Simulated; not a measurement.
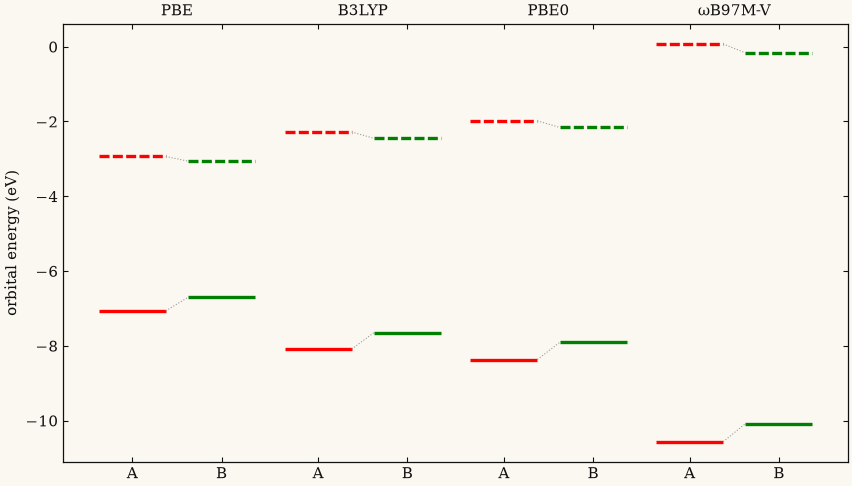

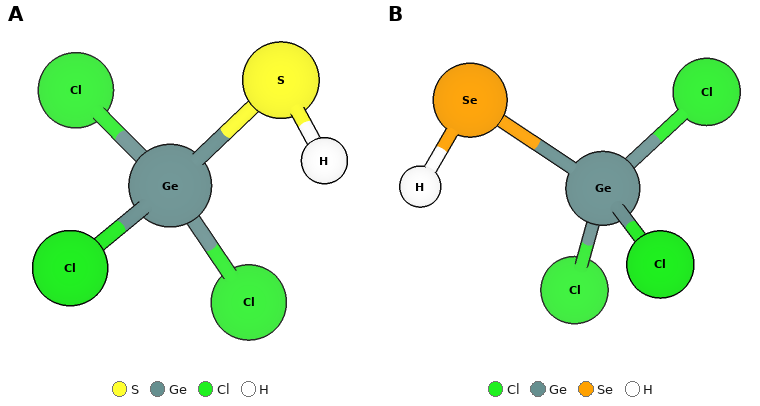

One change: A, GeHSCl₃ (SMILES [SH][Ge]([Cl])([Cl])[Cl]), becomes B, GeHSeCl₃ (SMILES [Cl][Ge]([Cl])([Cl])[SeH]). SH on Ge is replaced by SeH. HOMO (solid) and LUMO (dashed) computed in def2-TZVPP at PBE0-D4/def2-TZVP geometries, both minima by their frequencies, gas phase. Empty levels above zero depend strongly on the basis.

> What does the change do to HOMO and LUMO?

PBE: the HOMO rises by 0.37 eV, the LUMO falls by 0.13 eV, and the separation goes from 4.13 to 3.64 eV. B3LYP: the HOMO rises by 0.44 eV, the LUMO falls by 0.17 eV, and the separation goes from 5.81 to 5.20 eV. PBE0: the HOMO rises by 0.46 eV, the LUMO falls by 0.18 eV, and the separation goes from 6.38 to 5.75 eV. ωB97M-V: the HOMO rises by 0.49 eV, the LUMO falls by 0.24 eV, and the separation goes from 10.64 to 9.91 eV.

> Do the functionals agree on the effect?

They agree on the direction for both levels; the HOMO shift lies between 0.37 and 0.49 eV and the LUMO shift between −0.24 and −0.13 eV, while the separations themselves differ by up to 6.5 eV between functionals.
